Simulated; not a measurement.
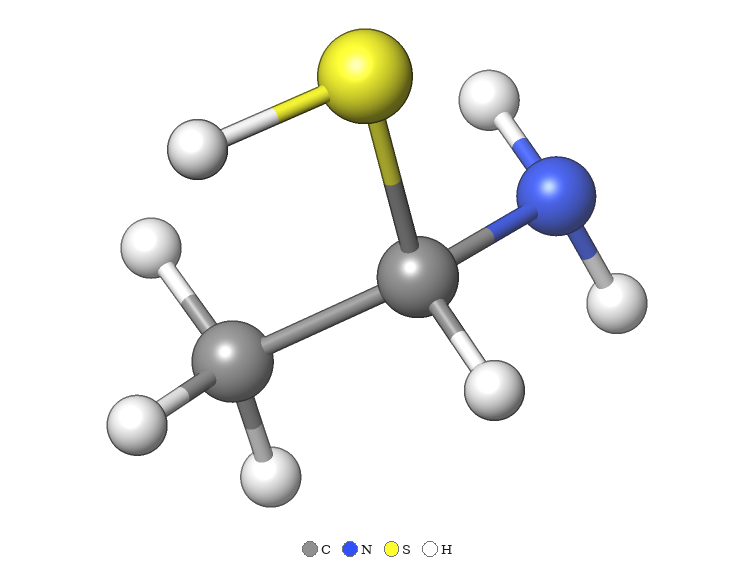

The picture shows the input geometry.

Input file:

```yaml
crystal:
  periodic: [false, false, false]
  atoms:
    - {symbol: C, position_ang: [-0.744219, -0.592749, 0.513359]}
    - {symbol: C, position_ang: [0.033569, 0.361794, -0.374383]}
    - {symbol: N, position_ang: [1.013870, 1.181964, 0.300394]}
    - {symbol: S, position_ang: [0.979171, -0.525223, -1.665981]}
    - {symbol: H, position_ang: [-1.494358, -1.153399, -0.049745]}
    - {symbol: H, position_ang: [-0.068390, -1.306346, 0.991193]}
    - {symbol: H, position_ang: [-1.263208, -0.027880, 1.294239]}
    - {symbol: H, position_ang: [-0.659052, 1.038740, -0.881268]}
    - {symbol: H, position_ang: [1.624481, 0.608835, 0.871343]}
    - {symbol: H, position_ang: [0.560169, 1.859471, 0.900373]}
    - {symbol: H, position_ang: [0.083368, -1.502210, -1.878824]}
basis:
  gaussian: {orbitals: def2-SVP}
hamiltonian: {xc: {name: BLYP}, dispersion: d3bj}
md: {timestep: 0.5 fs, n_steps: 20, ensemble: nve, temperature: 700, initial_velocities: maxwell_boltzmann, seed: 792}
```

Command:

```sh
dft run in.yaml --threads 2 --pin off --events-out ev --progress --plain --max-ram 4352MiB
```

Output (its end):

```
mean field -14504.67527627 eV, -533.0369847808 hartree, gradient 3.4e-5 eV, S^2 0.000000; 1 other end points of the search recorded, 0 dependent functions left out
the calculation of the forces begins
reference -14504.67556989 eV, -533.0369955711 hartree; 21, 21 occupied and 74, 74 virtual orbitals, 1099 factors
md step    20: t =    10.00 fs  T =   431.9 K  F+E_penalty+E_count = -14505.14998405 eV  E_kin = 0.502460 eV  conserved = -14504.64752445 eV  (30 SCF iters)
Total energy: -14505.15027767 eV, -533.0544407603 hartree
Atom 0 at    -0.795730    -0.598640     0.601763 Å, force     1.312040     0.318568    -2.362021 eV/Å
Atom 1 at    -0.015025     0.404790    -0.327168 Å, force     0.450809    -0.959531    -0.235281 eV/Å
Atom 2 at     1.013884     1.187817     0.305078 Å, force     0.432009    -0.631373    -0.844765 eV/Å
Atom 3 at     1.018476    -0.543493    -1.716675 Å, force     1.288722     1.991111     1.254667 eV/Å
Atom 4 at    -1.474973    -1.122591    -0.060772 Å, force    -0.603099    -0.777319    -0.149166 eV/Å
Atom 5 at    -0.117917    -1.278243     1.104385 Å, force     0.593303    -0.650605     0.091427 eV/Å
Atom 6 at    -1.355579    -0.129527     1.357258 Å, force    -1.161607     1.354086     1.383794 eV/Å
Atom 7 at    -0.695086     1.028487    -0.941320 Å, force    -0.063391     0.146741     0.379396 eV/Å
Atom 8 at     1.602312     0.558520     0.858405 Å, force     0.143202     0.122743     0.249302 eV/Å
Atom 9 at     0.645618     1.919397     0.873685 Å, force    -0.493201     0.929195     0.856359 eV/Å
Atom 10 at     0.121149    -1.401189    -2.013061 Å, force    -1.898787    -1.843616    -0.623711 eV/Å
Dipole moment:    -0.361218     0.012809     0.419998 e Å
```

The calculation finished and met its thresholds.

The calculation behind this (11 atoms in its input) took 35 s (wall time) on 2 threads of Arm Neoverse V1. The host was shared, and the program was a development build.
